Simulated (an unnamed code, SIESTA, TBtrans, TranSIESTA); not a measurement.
# Rh(111) with the stacking steps - - -: electron transport, part 2 of 4

Which level of theory is enough for the transmission of Rh(111) with the stacking steps - - -? The current runs along the third cell vector; the first and last atoms are layers of the leads.

SIESTA 5.4.2, TranSIESTA 5.4.2, TBtrans 5.4.2 and the unnamed code; PBE, numerical atomic orbitals (DZP), PseudoDojo norm-conserving files converted to PSML; other levels are named step by step (the session's first sound run).

So far. Step 2 (The electrode): SIESTA lists orbital radii in bohr. The longest on the lead's atoms, 7.30 bohr, is 3.86 Å, so two such orbitals overlap up to 7.72 Å; the nearest atoms of layers two apart are 8.98 Å apart. The projectors of the pseudopotentials let the Hamiltonian reach a little farther than the overlap. Step 3 (The junction at zero bias, case PBE, DZP): The open region is not held to a fixed charge; it ends 6.9e-4 electron over neutrality, which is small.

**4. Transmission at zero bias, case PBE, DZP**

This step: PBE, numerical atomic orbitals (DZP), PseudoDojo norm-conserving files converted to PSML; open system by non-equilibrium Green functions (TBtrans 5.4.2).

With the Hamiltonian fixed, the transmission follows on an energy grid along the real axis; no further self-consistency is needed.

File TBT.fdf:

```
TS.Voltage 0 eV
%block TBT.k
  18 0 0 0.0
  0 18 0 0.0
  0 0 1 0.0
%endblock TBT.k
%block TBT.Contour.line
  from -1.02 eV to 1.02 eV
  delta 0.04 eV
  method mid-rule
%endblock TBT.Contour.line
TBT.T.Bulk true
TBT.DOS.Gf true
TBT.T.Eig 0
TBT.Elecs.Eta 0.0001 eV
%include DEV.fdf
```

Launch:

```bash
> OMP_NUM_THREADS=1 mpirun -n 4 tbtrans TBT.fdf > dzp.tbt0.out
```

Numbers of over 12 decimals in the logs are rounded to 6 here.

The log of the run:

```text
[set-up: chosen lines alone; mixer, timer, moment and ruler lines and repeats of a warning are left out throughout]
                           *  WELCOME TO TBtrans  *
reinit: Reading from file TBT.fdf
reinit: System Label: DEV
tbt: Number of transport k-points = 164
tbt: Electronic temperature (reference)             =  300.0000 K
tbt: No applied bias
tbt:           >> Electrodes <<
tbt: >> Left
tbt:   Chemical shift                               =    0.000000 eV
tbt:   Electronic temperature                       =  300.000000 K
tbt:   Electrode self-energy imaginary Eta          =  0.1000E-03 eV
tbt: >> Right
tbt:   Chemical shift                               =    0.000000 eV
tbt:   Electronic temperature                       =  300.000000 K
tbt:   Electrode self-energy imaginary Eta          =  0.1000E-03 eV
ts:              >> TBtrans contour <<
 Left principal cell is perfect!
 Right principal cell is perfect!
Region (9): [A]-device
  [ 4 -- 12 ]
  [ 1 -- 3 ]
  [ 4 -- 6 ]
  [ 13 -- 15 ]
  [ 10 -- 12 ]
Region (4): [TRI] device region
tbt: Estimated file size of DEV.TBT.nc: 9.199 MB
[...]
Currents (ensure entire Fermi function window):
Left -> Right, V [V] / I [A]:  0.00000     V /  0.00000     A
Left -> Right, V [V] / P [W]:  0.00000     V /  0.00000     W
```

This step gave:

| Property | Result |
| --- | --- |
| transmission at the Fermi level | 1.441 |
| open channels of the lead | 1.777 |
| conductance | 1.438 G₀ |
| conductance per area | 1.75e15 S/m² |
| thermopower | -3.494 μV/K |

One spin. Table of transmission by energy, zero at the Fermi level:

```tsv
energy (eV)	transmission
-1.000	1.19
-0.840	1.20
-0.680	1.26
-0.520	1.41
-0.440	1.52
-0.400	1.47
-0.240	1.41
-0.080	1.39
0.000	1.44
0.080	1.50
0.120	1.54
0.240	1.46
0.400	1.30
0.520	1.02
0.680	0.662
0.840	0.481
1.000	0.501
```

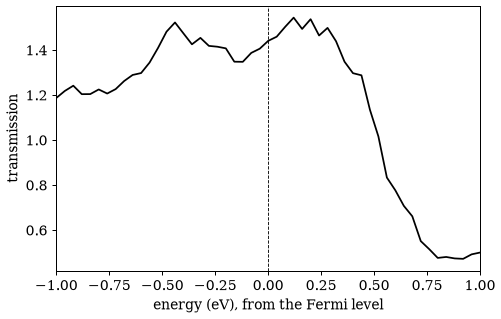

Transmission against energy.

At the mean Fermi level; k in fractions of b1, b2. Transmission by k, the first 40 of 164 rows:

```tsv
k1	k2	weight	t
-0.4444	3.08e-17	0.006173	2.83
-0.3889	2.11e-17	0.006173	1.878
-0.3333	1.52e-17	0.006173	1.192
-0.2778	5.52e-18	0.006173	1.789
-0.2222	1.54e-17	0.006173	1.844
-0.1667	7.61e-18	0.006173	1.812
-0.1111	7.70e-18	0.006173	1.753
-0.05556	3.85e-18	0.006173	1.616
0	0	0.003086	2.437
0.5	-1.33e-18	0.003086	2.974
-0.4444	0.05556	0.006173	1.071
-0.3889	0.05556	0.006173	1.295
-0.3333	0.05556	0.006173	2.769
-0.2778	0.05556	0.006173	1.292
-0.2222	0.05556	0.006173	1.843
-0.1667	0.05556	0.006173	1.905
-0.1111	0.05556	0.006173	1.901
-0.05556	0.05556	0.006173	1.791
0	0.05556	0.006173	1.616
0.05556	0.05556	0.006173	1.616
0.1111	0.05556	0.006173	1.791
0.1667	0.05556	0.006173	1.901
0.2222	0.05556	0.006173	1.905
0.2778	0.05556	0.006173	1.843
0.3333	0.05556	0.006173	1.293
0.3889	0.05556	0.006173	2.769
0.4444	0.05556	0.006173	1.295
0.5	0.05556	0.006173	1.071
-0.4444	0.1111	0.006173	0.9771
-0.3889	0.1111	0.006173	1.042
-0.3333	0.1111	0.006173	1.29
-0.2778	0.1111	0.006173	1.688
-0.2222	0.1111	0.006173	1.772
-0.1667	0.1111	0.006173	1.971
-0.1111	0.1111	0.006173	1.986
-0.05556	0.1111	0.006173	1.901
0	0.1111	0.006173	1.753
0.05556	0.1111	0.006173	1.791
0.1111	0.1111	0.006173	1.753
0.1667	0.1111	0.006173	1.901
```

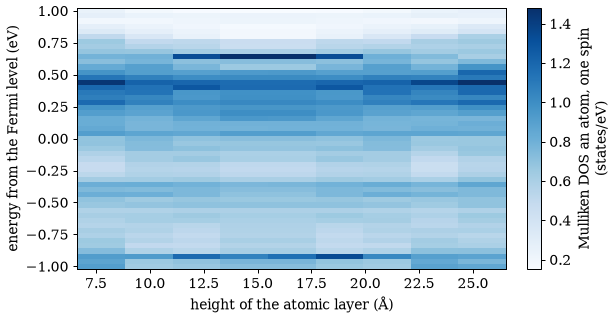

Mulliken DOS an atom, one spin over height of the atomic layer and energy from the Fermi level.

One spin. Table of open channels of the lead by energy, zero at the Fermi level:

```tsv
energy (eV)	open channels of the lead
-1.000	1.88
-0.880	1.83
-0.760	1.72
-0.640	1.67
-0.520	1.78
-0.400	1.85
-0.280	1.70
-0.160	1.67
-0.040	1.78
0.000	1.78
0.040	1.91
0.160	1.89
0.280	2.07
0.400	1.85
0.520	1.54
0.640	1.08
0.760	0.928
0.880	0.712
1.000	0.620
```

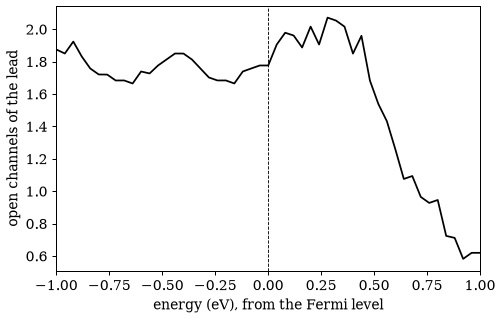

Open channels of the lead, plotted against energy.

The density of states, device has structure finer than the step of the table below, so its rows give means over 0.1 eV, whole bins alone (the curve runs from -1 to 1 eV). Peaks (eV: height): -0.92: 9.39, -0.36: 7.21, 0.44: 11.5, 0.64: 9.40.

One spin; device region. Density of states, device against energy, zero at the Fermi level; means over each step:

```tsv
energy (eV)	density of states, device (states/eV)
-0.9	7.00
-0.8	5.10
-0.7	5.10
-0.6	5.46
-0.5	6.08
-0.4	6.77
-0.3	5.50
-0.2	4.96
-0.1	5.83
0.0	6.73
0.1	7.33
0.2	8.18
0.3	9.26
0.4	10.4
0.5	9.11
0.6	7.51
0.7	5.88
0.8	3.45
0.9	2.09
```

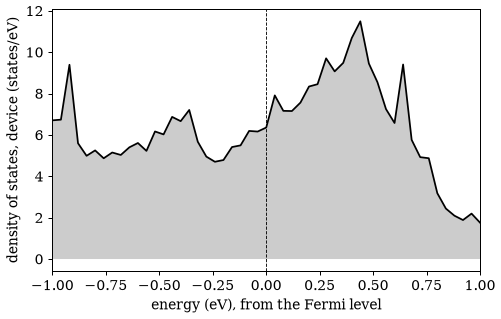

Density of states, device against energy.

The conductance is 1.44 G0. By hand: With G0 = 2e²/h = 77.48 µS, G = 1.44 × 77.48 µS = 111 µS, a resistance of 8.98 kΩ a cell. Mott's formula S = −(π²k²T/3e) d ln T/dE has the factor 7.33 µV/K × eV at 300 K; T(−0.05 eV) = 1.401 and T(+0.05 eV) = 1.470 give a slope of 0.480 per eV and S ≈ -3.52 µV/K, against -3.49 from the full integral. Per area that is a resistance of 5.7e-4 Ω µm², or 0.120 fΩ m² once the contact resistance of the lead's 1.822 channels (thermal mean) is taken off.

**5. The same cell by plane waves**

This step: PBE, plane waves with PAW; transmission by layers (unnamed code).

Plane waves have no basis tied to the atoms, so this run checks the orbital bases from outside. It uses PAW potentials and a periodic cell whose end atoms stand for the leads. Level: PBE, plane waves with PAW; transmission by layers.

File input.yaml:

```yaml
crystal:
  lattice:
    - [2.7082189719, 0.0, 0.0]
    - [1.354109486, 2.3453864287, 0.0]
    - [0.0, 0.0, 33.1687729649]
  atoms:
    - { symbol: Rh, position: [0.0, 0.0, 0.0333333333] }
    - { symbol: Rh, position: [0.333333333, 0.333333333, 0.1] }
    - { symbol: Rh, position: [0.666666667, 0.666666667, 0.1666666667] }
    - { symbol: Rh, position: [0.0, 0.0, 0.2333333333] }
    - { symbol: Rh, position: [0.333333333, 0.333333333, 0.3] }
    - { symbol: Rh, position: [0.666666667, 0.666666667, 0.3666666667] }
    - { symbol: Rh, position: [0.333333333, 0.333333333, 0.4333333333] }
    - { symbol: Rh, position: [0.0, 0.0, 0.5] }
    - { symbol: Rh, position: [0.666666667, 0.666666667, 0.5666666667] }
    - { symbol: Rh, position: [0.0, 0.0, 0.6333333333] }
    - { symbol: Rh, position: [0.333333333, 0.333333333, 0.7] }
    - { symbol: Rh, position: [0.666666667, 0.666666667, 0.7666666667] }
    - { symbol: Rh, position: [0.0, 0.0, 0.8333333333] }
    - { symbol: Rh, position: [0.333333333, 0.333333333, 0.9] }
    - { symbol: Rh, position: [0.666666667, 0.666666667, 0.9666666667] }
kpoints:
  mp_grid: { grid: [10, 10, 1] }
hamiltonian:
  xc: pbe
scf:
  occupations: { method: fermi_dirac, width: 0.05 }
output:
  transmission: { leads: [[0, 3]], e_range: [-1.0, 1.0], de: 0.04, kmesh: [18, 18] }
  write_potential: true
  write_density: true
  volumetric_format: npy
```

Launch:

```bash
> dft run input.yaml --threads 4 --pin off --max-ram 14336MiB --backend cpu --events-out ev --progress --plain --runs-dir out
```

The log of the run:

```text
Engine: dft, aarch64-unknown-linux-gnu
Pseudopotentials: kind: paw
Pseudopotential: Rh, paw, valence charge 17, recommended cutoff 420 eV (normal), Rh.paw
Functional definition: PBE
  parameter kappa = 0.804
  parameter beta = 0.066725
  exchange = pbe_x(kappa = kappa, mu = beta*pi^2/3)
  correlation = pbe_c(beta = beta)
Crystal: 15 atoms, lattice volume = 210.682 Å³
Basis set: ecut = 420 eV, 4137 PW (Γ)
Bands: 153, of which v1, the nominal top of the filled ones, is band 128 counted from 1 (127 counted from 0)
Symmetry: 12 space group operations
Space group: P-3m1 (ITA 164), of the structure as read, at distance tolerance 6.0e-5 Å
k-points: 14 of 100
Non-local potential: Rh, projectors of the file, l = 0: 3, l = 1: 2, l = 2: 2, l = 3: 1
PAW form: soft (Blöchl's): semilocal exchange-correlation on the pseudo side does not see the compensation charge
PAW one-centre angular grid: Rh, 590 points (default); XC on 64 Gauss nodes
Initial density: superposition of atomic densities (neutral atoms: chi_scale 0, normalization atom), corrected by the library's trained network
Initial wavefunctions: pseudopotential atomic-orbital guess
Functional: x = pbe(κ = 0.804, μ = 0.219515), c = pbe(β = 0.066725)
SCF iter   1: F=—  HF=-96043.447456 eV  |F-HF|=—  |Δ(HF+E_count)|=         —  Δρ=8.36e-3  dr2=6.95e0  ethr=1.77e-3  ⟨swp⟩=5.1  Hψ=6584  notcnv=0  defer=48
preconditioner: auto → Kerker (q_TF=auto, 2.817 Å⁻¹)  [metal: Δε(μ)=0.010 eV  Ē_g=6.140 eV  σ=0.050 eV  W_gap=0.05  n_scr=82 (ndim 8)  ℏωp=29.7 eV  f_vac=0.000  D(μ)=20.39/eV (n_scr^D=242)]
SCF iter   2: F=—  HF=-96043.445769 eV  |F-HF|=—  |Δ(HF+E_count)|=   1.69e-3  Δρ=3.96e-3  dr2=2.22e0  ethr=1.77e-3  ⟨swp⟩=1.0  Hψ=2464  notcnv=0  defer=49
SCF iter   3: F=—  HF=-96043.442893 eV  |F-HF|=—  |Δ(HF+E_count)|=   2.88e-3  Δρ=6.23e-4  dr2=1.32e-1  ethr=8.71e-4  ⟨swp⟩=1.0  Hψ=2061  notcnv=0  defer=71
SCF iter   4: F=—  HF=-96043.442295 eV  |F-HF|=—  |Δ(HF+E_count)|=   5.98e-4  Δρ=2.29e-4  dr2=8.51e-3  ethr=5.18e-5  ⟨swp⟩=1.0  Hψ=2061  notcnv=0  defer=74
SCF iter   5: F=—  HF=-96043.442274 eV  |F-HF|=—  |Δ(HF+E_count)|=   2.13e-5  Δρ=7.09e-5  dr2=3.26e-4  ethr=3.34e-6  ⟨swp⟩=1.0  Hψ=2061  notcnv=0  defer=74
SCF iter   6: F=—  HF=-96043.442258 eV  |F-HF|=—  |Δ(HF+E_count)|=   1.61e-5  Δρ=1.95e-5  dr2=3.75e-6  ethr=1.28e-7  ⟨swp⟩=1.0  Hψ=2061  notcnv=0  defer=74
SCF iter   7: F=—  HF=-96043.442189 eV  |F-HF|=—  |Δ(HF+E_count)|=   6.91e-5  Δρ=6.37e-6  dr2=1.05e-6  ethr=1.47e-9  ⟨swp⟩=1.2  Hψ=2092  notcnv=0  defer=74
SCF iter   8: F=—  HF=-96043.442189 eV  |F-HF|=—  |Δ(HF+E_count)|=   2.62e-9  Δρ=1.98e-6  dr2=1.54e-7  ethr=4.11e-10  ⟨swp⟩=1.0  Hψ=2061  notcnv=0  defer=74
SCF iter   9: F=-96043.442189 eV  HF=-96043.442189 eV  |F-HF|=3.46e-8  |Δ(HF+E_count)|=  2.76e-10  Δρ=7.70e-7  dr2=3.50e-8  ethr=3.92e-11  ⟨swp⟩=6.6  Hψ=3132  notcnv=0
SCF 1 converged in 9 iterations: F = -96043.442189 eV  dr2 = 3.50e-8
  greatest PAW one-centre occupation: 1.000 electrons in one spin orbital (limit 2), on the Rh atom at site 14 (counted from 0), in its partial waves of l = 0
transmission: 222 of 2220 steps passed
transmission: 444 of 2220 steps passed
[...]
transmission: 2220 of 2220 steps passed
SCF converged after 9 iterations
Free energy (F): -96043.442189 eV
Harris-Foulkes:  -96043.442189 eV  (|F-HF|=3.46e-8)
Internal energy: -96043.274341 eV  (E = F + TS)
E sigma→0 (E₀):  -96043.358265 eV
Entropy (-TS):   -0.167848 eV (-11.190 meV/atom)
Fermi energy:    21.807230 eV
--- Per-component energies (eV) ---
  E_band       = -1412.646846
  E_kinetic    = 8592.096580
  E_local      = -23841.215004  (includes V_loc(G=0)·N_el)
  E_nonlocal   = 5317.863147
  E_hartree    = 8379.744667
  E_xc         = -3326.498002
  E_vxc        = -4175.838844  (∫ρ·V_xc dr)
  E_paw        = -53802.762485  (= ΣΔE_a)
  E_vpaw       = -4065.056878  (= ΣTr[D̂ρ^β])
  E_aug_tail   = 0.013208  (compensation charges beyond the density's cutoff)
  E_ewald      = -37362.516452
  E_smearing   = -0.167848  (= −TS)
  E_closure    = 0.000000  (closes the sum)
  Σ components = -96043.442189   (vs F -96043.442189, Δ=0.00e0)
--- Band table (eV; the first three rows and the last of 14) ---
  k-point 0: bands = [... 124 lower, 20.8054, 20.8054, 20.8141, 20.8141, 20.9237, 20.9237, 21.1611, 21.1611, ... 21 higher]
  k-point 1: bands = [... 124 lower, 20.5807, 20.6115, 20.6436, 20.7375, 20.7821, 20.8238, 20.9295, 20.9339, ... 21 higher]
  k-point 2: bands = [... 124 lower, 20.3196, 20.3893, 20.6135, 20.6934, 20.7972, 20.9717, 20.9847, 21.0800, ... 21 higher]
  k-point 13: bands = [... 124 lower, 21.9733, 22.0165, 22.0662, 22.1154, 22.1206, 22.1631, 22.1790, 22.2074, ... 21 higher]
--- Transmission ---
  basis      : 55 plane waves across, 60 finite elements along
  points     : 37, standing for a mesh of 18 x 18
  energies   : 51 from -1.000000 to 1.000000 eV about the Fermi level, 0.040000 eV apart; the leads are filled to 0.000000 eV, and channels, transmission and decay are at 0.000000 eV
  crystal 0  : Rh3, at the sites [0, 3], period 6.6338 Å, over 28.75 Å; its Hamiltonian steps by up to 14.4 meV
    offset         : up to 0.0000 Å between an atom of the period and one for which it stands
    channels       : 1.777778e0 a spin
    conductance    : none, the energies end too early or step too widely for 300 K: set another output.transmission.e_range or a lower de, or, where they end at an eighth of basis.ecutwfc, a higher one
  junction   : crystal 0 to crystal 0, -0.70 to 25.84 Å
    transmission   : 1.425623e0 a spin
    conductance    : none, the energies end too early or step too widely for 300 K: set another output.transmission.e_range or a lower de, or, where they end at an eighth of basis.ecutwfc, a higher one
```

Run time: 61 s. Hardware: 4 threads; peak memory 0.98 GiB; 3 min of CPU time.

In the SCF lines HF is the Harris–Foulkes energy and dr2 the Hartree energy of the density residual, in eV; the loop may stop once dr2 is under the threshold and the program's other checks hold. Hψ counts applications of the Hamiltonian.

This step gave:

```yaml
free_energy: -96043.4422 eV
transmission_at_the_fermi_level: 1.426
```

One spin. Transmission against energy, zero at the Fermi level:

```tsv
energy (eV)	transmission
-1.000	1.16
-0.880	1.18
-0.760	1.18
-0.640	1.28
-0.520	1.36
-0.440	1.49
-0.400	1.39
-0.280	1.41
-0.160	1.32
-0.040	1.38
0.000	1.43
0.040	1.44
0.120	1.52
0.160	1.51
0.280	1.50
0.400	1.33
0.520	1.09
0.640	0.756
0.760	0.542
0.880	0.492
1.000	0.505
```

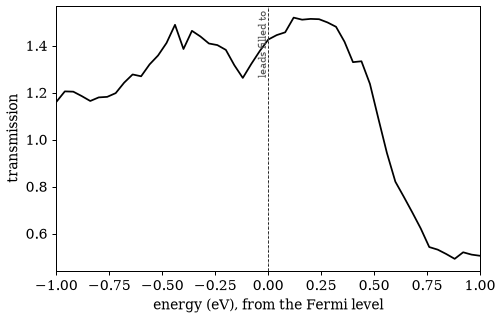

Transmission, plotted against energy.

One spin. Open channels of the lead against energy, zero at the Fermi level:

```tsv
energy (eV)	open channels of the lead
-1.000	1.84
-0.880	1.85
-0.760	1.69
-0.640	1.67
-0.520	1.76
-0.400	1.80
-0.280	1.72
-0.160	1.61
-0.040	1.74
0.000	1.78
0.040	1.83
0.160	1.89
0.280	2.07
0.400	1.96
0.520	1.60
0.640	1.24
0.760	0.972
0.880	0.824
1.000	0.639
```

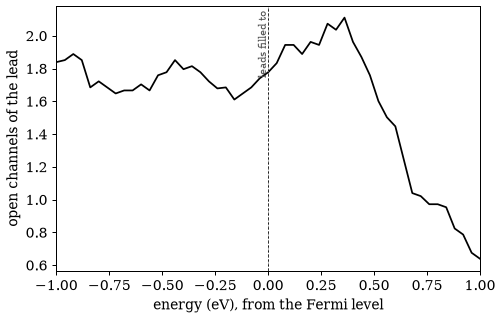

Open channels of the lead, plotted against energy.

The transmission at the Fermi level is 1.43.

The transmission at the Fermi level comes to 1.43.

**6. The junction at zero bias, case two zetas on s and p semicore shells**

This step: PBE, numerical atomic orbitals (DZP), PseudoDojo norm-conserving files converted to PSML; open system by non-equilibrium Green functions (TranSIESTA 5.4.2).

Changed here: two zetas on s and p semicore shells. A second zeta on the semicore shells lowers the energy and can shift d bands. The electrode was run again at this level first.

File DEV.fdf:

```
SystemLabel DEV
NumberOfAtoms 15
NumberOfSpecies 1
%block ChemicalSpeciesLabel
  1 45 Rh
%endblock ChemicalSpeciesLabel
LatticeConstant 1.0 Ang
%block LatticeVectors
  2.708219 0.000000 0.000000
  1.354109 2.345386 0.000000
  0.000000 0.000000 33.168773
%endblock LatticeVectors
AtomicCoordinatesFormat Ang
%block AtomicCoordinatesAndAtomicSpecies
  0.000000 0.000000 1.105626 1
  1.354109 0.781795 3.316877 1
  2.708219 1.563591 5.528129 1
  0.000000 0.000000 7.739380 1
  1.354109 0.781795 9.950632 1
  2.708219 1.563591 12.161883 1
  1.354109 0.781795 14.373135 1
  0.000000 0.000000 16.584386 1
  2.708219 1.563591 18.795638 1
  0.000000 0.000000 21.006890 1
  1.354109 0.781795 23.218141 1
  2.708219 1.563591 25.429393 1
  0.000000 0.000000 27.640644 1
  1.354109 0.781795 29.851896 1
  2.708219 1.563591 32.063147 1
%endblock AtomicCoordinatesAndAtomicSpecies
XC.Functional GGA
XC.Authors PBE
PAO.BasisSize DZP
PAO.EnergyShift 0.01 Ry
PAO.SplitNorm 0.15
Mesh.Cutoff 300 Ry
ElectronicTemperature 300 K
Spin non-polarized
MaxSCFIterations 200
SCF.MustConverge true
SCF.DM.Tolerance 0.002
SCF.H.Tolerance 0.03 eV
TS.SCF.DM.Tolerance 0.0001
TS.SCF.H.Tolerance 2.205e-04 Ry
SCF.Mixer.Method Pulay
SCF.Mixer.Weight 0.05
SCF.Mixer.History 10
WriteMullikenPop 1
%block PAO.Basis
Rh 4
  n=4 0 2
    0.0 0.0
  n=5 0 2 P 1
    0.0 0.0
  n=4 1 2
    0.0 0.0
  n=4 2 2
    0.0 0.0
%endblock PAO.Basis
%block kgrid.MonkhorstPack
  10 0 0 0.0
  0 10 0 0.0
  0 0 2 0.0
%endblock kgrid.MonkhorstPack
%block TS.Elecs
  Left
  Right
%endblock TS.Elecs
%block TS.Elec.Left
  HS ELEC.TSHS
  DM-init bulk
  chemical-potential Left
  semi-inf-direction -A3
  electrode-position 1
  bulk true
  Eta 0.0001 eV
  Out-of-core true
  tbt.Out-of-core false
%endblock TS.Elec.Left
%block TS.Elec.Right
  HS ELEC.TSHS
  DM-init bulk
  chemical-potential Right
  semi-inf-direction +A3
  electrode-position end -1
  bulk true
  Eta 0.0001 eV
  Out-of-core true
  tbt.Out-of-core false
%endblock TS.Elec.Right
%block TS.ChemPots
  Left
  Right
%endblock TS.ChemPots
%block TS.ChemPot.Left
  mu V/2
  contour.eq
    begin
      C-Left
      T-Left
    end
%endblock TS.ChemPot.Left
%block TS.Contour.C-Left
  part circle
  from -100.0 eV + V/2 to -10 kT + V/2
  points 40
  method g-legendre
%endblock TS.Contour.C-Left
%block TS.Contour.T-Left
  part tail
  from prev to inf
  points 10
  method g-fermi
%endblock TS.Contour.T-Left
%block TS.ChemPot.Right
  mu -V/2
  contour.eq
    begin
      C-Right
      T-Right
    end
%endblock TS.ChemPot.Right
%block TS.Contour.C-Right
  part circle
  from -100.0 eV - V/2 to -10 kT - V/2
  points 40
  method g-legendre
%endblock TS.Contour.C-Right
%block TS.Contour.T-Right
  part tail
  from prev to inf
  points 10
  method g-fermi
%endblock TS.Contour.T-Right
TS.Elecs.Neglect.Principal true
TS.Contours.Eq.Pole 2.5 eV
%block TS.Contours.nEq
  neq
%endblock TS.Contours.nEq
%block TS.Contour.nEq.neq
  part line
  from -|V|/2 - 5 kT to |V|/2 + 5 kT
  delta 0.02 eV
  method mid-rule
%endblock TS.Contour.nEq.neq
Diag.ParallelOverK true
SaveElectrostaticPotential true
DM.UseSaveDM true
SolutionMethod transiesta
TS.Voltage 0 eV
TS.SCF.dQ.Converge false
TS.Contours.nEq.Eta 0.005 eV
```

Launch:

```bash
> OMP_NUM_THREADS=1 mpirun -n 4 siesta DEV.fdf > semicore.scf0.out
```

The log of the run:

```text
[...]
initatomlists: Number of atoms, orbitals, and projectors:     15   345   270
siesta: k-grid: Number of k-points = 116
ts: Voltage                                         =    0.0000 Volts
Attempting to read DM, EDM from TSDE file... Failed...
Attempting to read DM from file... Failed...
InitMesh: MESH = 30 x 30 x 360 = 324000
[...]
iscf     Eharris(eV)        E_KS(eV)     FreeEng(eV)     dDmax    Ef(eV) dHmax(eV)
[...]
ts-scf:   62   -55355.103563   -55355.105404   -55355.105404  0.000244 -4.353658  0.001586
[...]
ts-scf:   64   -55355.104877   -55355.109765   -55355.109765  0.000214 -4.353658  0.002395
ts-q:   152.551    50.550     0.451    50.550     0.449  0.786E-03
ts-scf:   65   -55355.110026   -55355.109921   -55355.109921  0.000093 -4.353658  0.001514
[...]
SCF Convergence by DM+H criterion
max |DM_out - DM_in|         :     0.0000928736
max |H_out - H_in|      (eV) :     0.0015136581
     Q(TS) - Q(dev)          :     0.0007857197
SCF cycle converged after 65 iterations
Total charge                  [Q]  :    255.00079
Excess charge                [dQ]  :  7.85720E-04
siesta:         Total =  -47863.089976
siesta:         Fermi =      -4.353658
Job completed
```

The open region is not held to a fixed charge; it ends 7.9e-4 electron over neutrality, which is small.

[end of part 2 of 4]

[Logs are printed without paths, hosts, clocks, repeated set-up lines and the standing remarks that a program may print on its own settings, such as how far it seeks lower states.]

[Hosts, paths, dates, database ids (printed as entryN), source tags and the programs' standing remarks are cut or masked in the printed files.]

[The hand estimate by Mott's formula is printed only where it lies within 25 % of the full integral.]
